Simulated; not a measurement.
**LuScAs2 (ordered alloy on rocksalt lattice): testing the settings of optics runs**

Which of these optics inputs for LuScAs2 (ordered alloy on rocksalt lattice) end well? Each is run as it stands.

Computed with an electronic-structure code (plane waves, PAW; the settings change from run to run, as each input shows, unless a step's input says otherwise).

4 further runs of the same task are left out: 4 that didn't finish.

## Step 1: Starting point

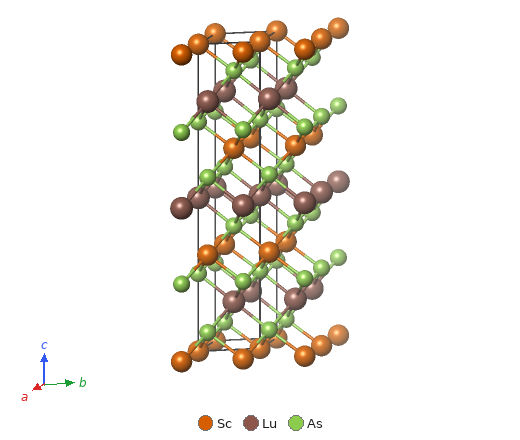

The starting structure, seen slightly off an axis (scandium orange, lutetium brown, arsenic green). 2×2×1 cells are drawn. Atoms on the faces are drawn again on the opposite ones. The cell drawn here is the conventional one.

Structure file:

```cif
data_structure
_symmetry_space_group_name_H-M 'P 1'
_symmetry_Int_Tables_number 1
_cell_length_a 6.8249
_cell_length_b 6.8249
_cell_length_c 6.8249
_cell_angle_alpha 33.601
_cell_angle_beta 33.601
_cell_angle_gamma 33.601
_cell_volume 86.72
loop_
_atom_site_label
_atom_site_type_symbol
_atom_site_fract_x
_atom_site_fract_y
_atom_site_fract_z
_atom_site_occupancy
Sc1 Sc 0.00000 0.00000 0.00000 1
Lu1 Lu 0.50000 0.50000 0.50000 1
As1 As 0.25287 0.25287 0.25287 1
As2 As 0.74713 0.74713 0.74713 1
```

Cell and atoms come from an earlier r2SCAN relaxation. No run includes spin-orbit coupling, which matters for Lu.

For scale, an earlier run with the standard settings (r2SCAN, 6×6×6, gaussian width 0.1 eV, scissors 0 eV) gave tallest peak of ε₂: 16.0 at 1.35 eV.

## Step 2: Try 1

input.yaml

```yaml
crystal:
  lattice:
    - [1.9726542489, 1.1389124616, 6.4335176531]
    - [-1.9726542489, 1.1389124616, 6.4335176531]
    - [0.0, -2.2778249232, 6.4335176531]
  atoms:
    - { symbol: Sc, position: [1.0, 0.0, 0.0] }
    - { symbol: Lu, position: [0.5, 0.5, 0.5] }
    - { symbol: As, position: [0.2528735518, 0.2528735518, 0.2528735518] }
    - { symbol: As, position: [0.7471264482, 0.7471264482, 0.7471264482] }
kpoints:
  mp_grid: { grid: [4, 4, 4] }
hamiltonian:
  xc: pbesol
scf:
  occupations: { method: fermi_dirac, width: 0.02 }
output:
  optics:
    e_range: [0, 6]
    de: 0.05
    sigma: 0.4
    scissors: 0
    scheme: gaussian
    drude_damping: 0.02
    bands: { spectra_wanted_up_to: 6 }
  write_density: true
  write_potential: true
  elf: true
  volumetric_format: npy
```

The run is started by

```
$ dft run input.yaml --threads 4 --pin off --max-ram 3686MiB --backend cpu --events-out ev --progress --plain --runs-dir out
```

The program printed:

```text
Warning: RAYON_NUM_THREADS=4 ignored (pool sized by the plan → 4); use --threads N
basis.fft_grid_basis auto: the FFT boxes are laid along the combinations [[1, -1, 0], [0, 1, 0], [0, -1, 1]] of the cell's own vectors, 3.945, 6.825 and 3.945 Å long. The dense box has 27×48×27 points. Along the cell's own vectors, as sized, it would have 48×48×48, 3.16 times as many. Of the 12 symmetry operations that the crystal satisfies within crystal.symmetry.tolerance (time reversal apart; of a slab, those that keep its plane) the dense box along the cell's own vectors carries 12, and the one as laid loses 8 of those. basis.fft_grid_basis: typed keeps the cell's own vectors: state it where this run's energies or levels are differenced outside the engine with another run's, or held beside a run that keeps those vectors. Those combinations have planes normal to reciprocal vector 3, as the cell's own vectors have. Each planar average written beside output.write_density, output.write_potential has a row for each plane of the box: 27. The volumetric files lie along those combinations, not along the cell's own vectors: a cube or XSF file states them, and fields.json those of NumPy files.
Engine: dft, x86_64-unknown-linux-gnu
Pseudopotentials: kind: paw
Pseudopotential: Sc, paw, valence charge 11, recommended cutoff 420 eV (normal), Sc.paw
Pseudopotential: Lu, paw, valence charge 25, recommended cutoff 420 eV (normal), Lu.paw
Pseudopotential: As, paw, valence charge 15, recommended cutoff 420 eV (normal), As.paw
Functional definition: PBEsol
  exchange = pbesol_x
  correlation = pbesol_c
Crystal: 4 atoms, lattice volume = 86.724 Å³
Basis set: ecut = 420 eV, 1731 PW (Γ), FFT grids on a1−a2, a2, −a2+a3
Bands: 40, of which v1, the nominal top of the filled ones, is band 33 counted from 1 (32 counted from 0)
Symmetry: 12 space group operations
Space group: R-3m (ITA 166), of the structure as read, at distance tolerance 4.4e-5 Å
k-points: 13 of 64
Non-local potential: Sc, projectors of the file, l = 0: 3, l = 1: 2, l = 2: 3, l = 3: 1
Non-local potential: Lu, projectors of the file, l = 0: 3, l = 1: 2, l = 2: 2, l = 3: 3
Non-local potential: As, projectors of the file, l = 0: 2, l = 1: 2, l = 2: 3, l = 3: 1
PAW form: soft (Blöchl's): semilocal exchange-correlation on the pseudo side does not see the compensation charge
PAW frozen core: Sc, regenerated for the run's functional, and the local potential with it (the file was generated under x = pbe(κ = 0.804, μ = 0.2195149727645171), c = pbe(β = 0.06672455060314922))
PAW frozen core: Lu, regenerated for the run's functional, and the local potential with it (the file was generated under x = pbe(κ = 0.804, μ = 0.2195149727645171), c = pbe(β = 0.06672455060314922))
PAW frozen core: As, regenerated for the run's functional, and the local potential with it (the file was generated under x = pbe(κ = 0.804, μ = 0.2195149727645171), c = pbe(β = 0.06672455060314922))
PAW one-centre angular grid: Sc, 590 points (default); XC on 64 Gauss nodes
PAW one-centre angular grid: Lu, 590 points (default); XC on 64 Gauss nodes
PAW one-centre angular grid: As, 590 points (default); XC on 64 Gauss nodes
Initial density: superposition of atomic densities (neutral atoms: chi_scale 0, normalization atom), corrected by the library's trained network
Initial wavefunctions: pseudopotential atomic-orbital guess
Functional: x = pbesol(κ = 0.804, μ = 0.12345679012345678), c = pbesol(β = 0.046)
SCF iter   1: F=—  HF=-26354.578190 eV  |F-HF|=—  |Δ(HF+E_count)|=         —  Δρ=2.13e-3  dr2=3.10e-3  ethr=1.77e-3  ⟨swp⟩=5.5  Hψ=2158  notcnv=0  defer=1
preconditioner: auto → Resta (q_TF=auto, 2.607 Å⁻¹)  ε∞=10.3  [insulator: Δε(μ)=0.354 eV  Ē_g=7.180 eV  σ=0.020 eV  W_gap=1.00  n_scr=28 (ndim 8)  ℏωp=21.8 eV  f_vac=0.000  D(μ)=0.00/eV (n_scr^D=0)  ε∞_Penn≈10.3]
SCF iter   2: F=—  HF=-26354.575302 eV  |F-HF|=—  |Δ(HF+E_count)|=   2.89e-3  Δρ=1.19e-3  dr2=9.29e-4  ethr=4.70e-6  ⟨swp⟩=3.5  Hψ=1571  notcnv=0  defer=23
SCF iter   3: F=—  HF=-26354.575186 eV  |F-HF|=—  |Δ(HF+E_count)|=   1.16e-4  Δρ=6.83e-4  dr2=3.69e-4  ethr=1.41e-6  ⟨swp⟩=2.5  Hψ=944  notcnv=0  defer=23
SCF iter   4: F=—  HF=-26354.575087 eV  |F-HF|=—  |Δ(HF+E_count)|=   9.95e-5  Δρ=2.61e-4  dr2=6.06e-5  ethr=5.58e-7  ⟨swp⟩=2.2  Hψ=928  notcnv=0  defer=23
SCF iter   5: F=—  HF=-26354.575087 eV  |F-HF|=—  |Δ(HF+E_count)|=   5.67e-7  Δρ=8.71e-5  dr2=9.81e-6  ethr=9.19e-8  ⟨swp⟩=2.0  Hψ=809  notcnv=0  defer=23
SCF iter   6: F=—  HF=-26354.575084 eV  |F-HF|=—  |Δ(HF+E_count)|=   3.60e-6  Δρ=1.98e-5  dr2=4.07e-7  ethr=1.49e-8  ⟨swp⟩=2.0  Hψ=798  notcnv=0  defer=23
SCF iter   7: F=—  HF=-26354.575083 eV  |F-HF|=—  |Δ(HF+E_count)|=   5.83e-7  Δρ=5.99e-6  dr2=3.55e-8  ethr=6.17e-10  ⟨swp⟩=2.8  Hψ=968  notcnv=0  defer=23
SCF iter   8: F=—  HF=-26354.575083 eV  |F-HF|=—  |Δ(HF+E_count)|=   1.50e-8  Δρ=1.71e-6  dr2=1.68e-9  ethr=5.38e-11  ⟨swp⟩=2.8  Hψ=1184  notcnv=0  defer=23
SCF iter   9: F=—  HF=-26354.575083 eV  |F-HF|=—  |Δ(HF+E_count)|=  1.49e-10  Δρ=5.29e-7  dr2=2.36e-10  ethr=2.54e-12  ⟨swp⟩=2.5  Hψ=1052  notcnv=0  defer=23
SCF iter  10: F=—  HF=-26354.575083 eV  |F-HF|=—  |Δ(HF+E_count)|=  2.18e-11  Δρ=2.04e-7  dr2=4.95e-11  ethr=1.00e-12  ⟨swp⟩=2.0  Hψ=873  notcnv=0  defer=23
SCF iter  11: F=-26354.575083 eV  HF=-26354.575083 eV  |F-HF|=7.28e-12  |Δ(HF+E_count)|=  6.55e-11  Δρ=6.99e-8  dr2=2.11e-12  ethr=1.00e-12  ⟨swp⟩=9.0  Hψ=2617  notcnv=0
SCF 1 converged in 11 iterations: F = -26354.575083 eV  dr2 = 2.11e-12
NSCF: frozen V_eff on 13 k-points
Optics k sum: 0 of 13 k-points
[...]
output.optics: what the bands over the 49 summed would add to eps1, eps2 and the energy-loss function is held between a lower and an upper bound (10 Lanczos steps). eps1, eps2 and their loss function (loss_summed_bands) are given on every row as the summed bands alone make them. Along an axis, on a row where the two bounds hold the loss function to about 1 % of the greater of itself and 0.5 % of |1/eps|, its cell (loss_completed) is given, with the completed eps1 and eps2 that it is formed of (a cell that is left empty reads nan in the table and null in the record). The two bounds hold it so along every axis on all 120 rows up to 6.000 eV. The run works to bound the rows up to 6.000 eV and no higher ones: a peak of the loss function over that energy may be left empty with no warning. To have the run work for it, set output.optics.bands.spectra_wanted_up_to to a higher energy. perfect_screening_sum, loss_f_sum_n_eff and, beside carriers, perfect_screening_limit are those of loss_summed_bands: over the bounded function the two sums would run over rows that are not all bounded, and lack what the bands left out lay past the top of the energy grid. Bounded is said of the bands left out alone, which are those that the basis at basis.ecutwfc holds: it says nothing of that cutoff, of the k-point mesh, of what the sum inside its cells errs by (eps2_relative_error), of the factors of all_electron_strengths, nor of how far the SCF is converged. The bands left out are taken at the k-points, and what their mean over the points' cells stands off that by is in neither bound: the run's estimate of it, which the test of a row counts in, is 0.16 % of |eps| at the most among the values given; where the mean stood off by over 0.5 % the points' spread read 0.1 to 3 times that
SCF converged after 11 iterations
Free energy (F): -26354.575083 eV
Harris-Foulkes:  -26354.575083 eV  (|F-HF|=7.28e-12)
Internal energy: -26354.575073 eV  (E = F + TS)
E sigma→0 (E₀):  -26354.575078 eV
Entropy (-TS):   -0.000010 eV (-0.002 meV/atom)
Fermi energy:    12.177886 eV
--- Per-component energies (eV) ---
  E_band       = -562.971180
  E_kinetic    = 890.311815
  E_local      = -11127.005678  (includes V_loc(G=0)·N_el)
  E_nonlocal   = -673.141065
  E_hartree    = 5099.724595
  E_xc         = -480.543366
  E_vxc        = -549.025788  (∫ρ·V_xc dr)
  E_paw        = -11772.864207  (= ΣΔE_a)
  E_vpaw       = 696.440260  (= ΣTr[D̂ρ^β])
  E_aug_tail   = 0.000055  (compensation charges beyond the density's cutoff)
  E_ewald      = -8294.311273
  E_core_change = 3.254050  (= ΣΔE_core)
  E_smearing   = -0.000010  (= −TS)
  E_closure    = -0.000000  (closes the sum)
  Σ components = -26354.575083   (vs F -26354.575083, Δ=0.00e0)
--- Band table (eV; the first three rows and the last of 13) ---
  k-point 0: bands = ["-43.7659", "-37.2788", "-22.3973", "-22.3973", "-22.3953", "-22.3953", "-22.3822", "-22.3819", "-22.3766", "-22.3766", "-22.3757", "-22.3757", "-16.0173", "-15.9689", "-15.9689", "-14.5094", "-14.4155", "-14.4155", "0.5884", "2.3032", "7.2047", "7.4258", "7.4258", "7.4306", "7.4436", "7.4595", "7.4595", "7.4831", "10.1699", "10.1699", "12.9724", "12.9724", "13.0012", "13.3119", "13.3119", "13.3358", "13.9807", "13.9807", "15.5874", "15.5874"]
  k-point 1: bands = ["-43.7644", "-37.2770", "-22.3968", "-22.3968", "-22.3955", "-22.3954", "-22.3816", "-22.3814", "-22.3766", "-22.3759", "-22.3758", "-22.3751", "-16.0098", "-15.9986", "-15.9754", "-14.4966", "-14.4783", "-14.4296", "1.2157", "2.2697", "7.4164", "7.4324", "7.4364", "7.4449", "7.4483", "7.4574", "7.4633", "8.0881", "9.4879", "9.7113", "10.3441", "11.1503", "11.4362", "13.2247", "14.2401", "14.4739", "14.5895", "14.9520", "15.4592", "16.0614"]
  k-point 2: bands = ["-43.7628", "-37.2752", "-22.3962", "-22.3961", "-22.3959", "-22.3958", "-22.3811", "-22.3810", "-22.3762", "-22.3762", "-22.3748", "-22.3746", "-16.0287", "-16.0015", "-15.9820", "-14.5410", "-14.4827", "-14.4435", "2.0463", "2.2390", "7.4043", "7.4380", "7.4471", "7.4533", "7.4624", "7.4649", "7.4687", "8.1060", "8.4477", "9.5507", "9.9188", "10.5356", "10.7312", "13.3620", "13.7201", "14.6608", "14.8424", "15.8890", "16.0826", "16.7649"]
  k-point 12: bands = ["-43.7659", "-37.2788", "-22.3963", "-22.3963", "-22.3962", "-22.3962", "-22.3821", "-22.3820", "-22.3763", "-22.3763", "-22.3760", "-22.3760", "-16.0157", "-15.9689", "-15.9689", "-14.5122", "-14.4156", "-14.4156", "1.2666", "1.3339", "7.3735", "7.4214", "7.4214", "7.4386", "7.4588", "7.4588", "7.4831", "9.3074", "9.5943", "10.9639", "10.9639", "11.0698", "11.0698", "13.7546", "13.7546", "13.9511", "14.4089", "14.8184", "14.8184", "16.2697"]
```

Run time: 24 s. Hardware: 4 threads of Intel Xeon Platinum 8488C (Sapphire Rapids), shared host; peak memory 0.76 GiB.

optics.tsv begins:

```
# eps2_relative_error = 0.0035
# drude_weight_relative_error = 0.0500
# drude_damping_ev = 2e-2
# drude_plasma_energy_squared_ev2(xx yy zz xy xz yz) = 8.294492 8.294492 8.392776 -0.000000 -0.000000 -0.000000
# drude_plasma_energy_ev(xx yy zz) = 2.880016 2.880016 2.897029
# f_sum_n_eff(xx yy zz) = 25.223427 25.223427 25.251508 of n_electrons = 66.000000
# n_bands = 49
# n_bands_set_by = photon_energy
# valid_up_to_ev = 8.741496
```

The dielectric function from optics.tsv (yy equals xx), one row in 4:

```
E (eV)    ε₂ xx    ε₂ zz     ε₁ xx     ε₁ zz
  0.05  1145.10  1158.70  -2832.40  -2866.10
  0.25    15.29    15.40   -105.46   -106.57
  0.45     8.73     9.10    -16.35    -16.27
  0.65     9.02     9.78      3.92      3.97
  0.85    11.09    11.89     11.37     10.99
  1.05    13.85    14.34     13.27     12.57
  1.25    15.48    15.55     12.17     11.44
  1.45    15.52    15.31     10.41      9.88
  1.65    14.85    14.55      9.14      8.85
  1.85    14.18    13.92      8.33      8.23
  2.05    13.66    13.50      7.72      7.75
  2.25    13.22    13.24      7.20      7.30
  2.45    12.87    13.12      6.82      6.82
  2.65    12.72    13.09      6.57      6.26
  2.85    12.89    13.04      6.26      5.61
  3.05    13.20    12.96      5.64      4.92
  3.25    13.34    12.83      4.73      4.21
  3.45    13.23    12.67      3.81      3.47
  3.65    13.04    12.42      2.99      2.70
  3.85    12.85    12.05      2.12      1.93
  4.05    12.47    11.53      1.15      1.22
  4.25    11.78    10.83      0.30      0.67
  4.45    10.99    10.08     -0.18      0.47
  4.65    10.42     9.63     -0.42      0.60
  4.85    10.06     9.63     -0.76      0.68
  5.05     9.60     9.80     -1.25      0.37
  5.25     8.92     9.80     -1.64     -0.20
  5.45     8.22     9.60     -1.77     -0.80
  5.65     7.67     9.30     -1.75     -1.39
  5.85     7.25     8.86     -1.71     -2.01
```

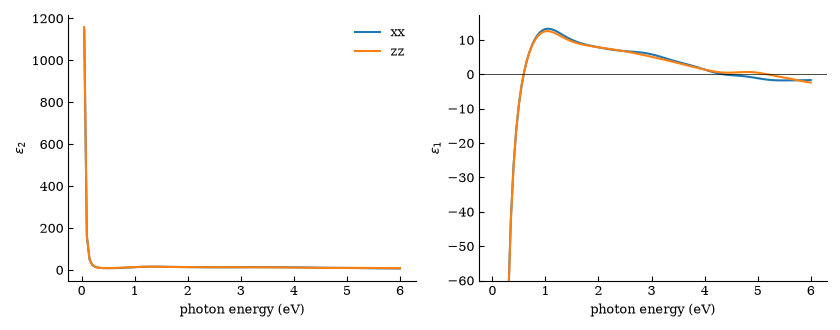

ε₂ and ε₁ against photon energy, from the bands summed. The free carriers drive ε₁ far below the frame at low energy.

[end of part 1 of 2]
